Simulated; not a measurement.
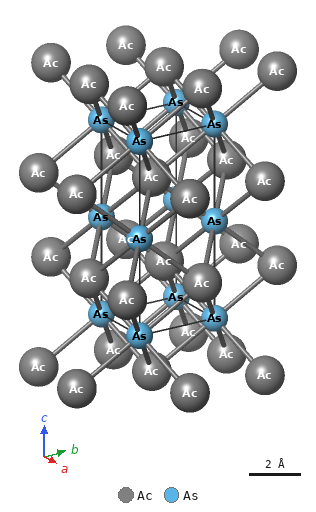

Starting structure of crystalline AcAs (built on the antiNiAs type) (coarse preliminary run). The picture is a ball-and-stick view of the cell of the calculation, seen slightly off an axis.

Case: volume 34.528 Å^3/atom.

All numbers below come from DFT PBE, scalar-relativistic, plane waves, PAW.

The input:
```yaml
crystal:
  lattice:
    - [4.5245102848, 0.0, 0.0]
    - [-2.2622551424, 3.9183408463, 0.0]
    - [0.0, 0.0, 7.7904448039]
  atoms:
    - { symbol: Ac, position: [0.3333333333, 0.6666666667, 0.25] }
    - { symbol: Ac, position: [0.6666666667, 0.3333333333, 0.75] }
    - { symbol: As, position: [0.0, 0.0, 0.0] }
    - { symbol: As, position: [0.0, 0.0, 0.5] }
basis:
  ecutwfc: 600
  ecutrho_ratio: 5
kpoints:
  mp_grid: { grid: [4, 4, 4] }
hamiltonian:
  xc: pbe
scf:
  occupations: { method: gaussian, width: 0.05 }
output:
  forces: true
  stress: true
  eigenvalues: true
relax:
  f_tol: 0.01
  max_steps: 40
  cell: { stress_tol: 0.1, fix: [volume] }
```

> What does the optimiser find from here?

The atoms keep their places relative to the cell (all moves are under 0.005 Å). The drawn cell changes at constant volume: a = b 4.525 → 4.513 Å (−0.2 %), c 7.790 → 7.829 Å (+0.5 %). The space group stays P6_3/mmc (No. 194). After 2 accepted moves (3 points after the start) the energy has fallen by 0.3 meV per atom. All forces vanish by symmetry, so only the cell relaxes. Pressure: −2.50 GPa at the start and −2.51 GPa at the end. At 1 point the geometry stayed and the basis and grid were re-selected for the new cell (energy shift of less than 0.05 meV per atom at most each time). The run took about 70 core-seconds on a shared host.

History of the run:

```json
{"step": "0", "E − E(0), meV/atom": "0.00", "pressure, GPa": "-2.50", "note": ""}
{"step": "1", "E − E(0), meV/atom": "-0.20", "pressure, GPa": "-2.51", "note": ""}
{"step": "2", "E − E(0), meV/atom": "-0.27", "pressure, GPa": "-2.51", "note": ""}
{"step": "3", "E − E(0), meV/atom": "-0.27", "pressure, GPa": "-2.51", "note": "same geometry, new basis"}
```

The structure at the end:

```xyz
4
Lattice="4.5134 0.0000 0.0000 -2.2567 3.9087 0.0000 0.0000 0.0000 7.8289" Properties=species:S:1:pos:R:3 pbc="T T T"
Ac    0.0000    2.6058    1.9572
Ac    2.2567    1.3029    5.8717
As    4.5134    0.0000    0.0000
As    4.5134    0.0000    3.9145
```
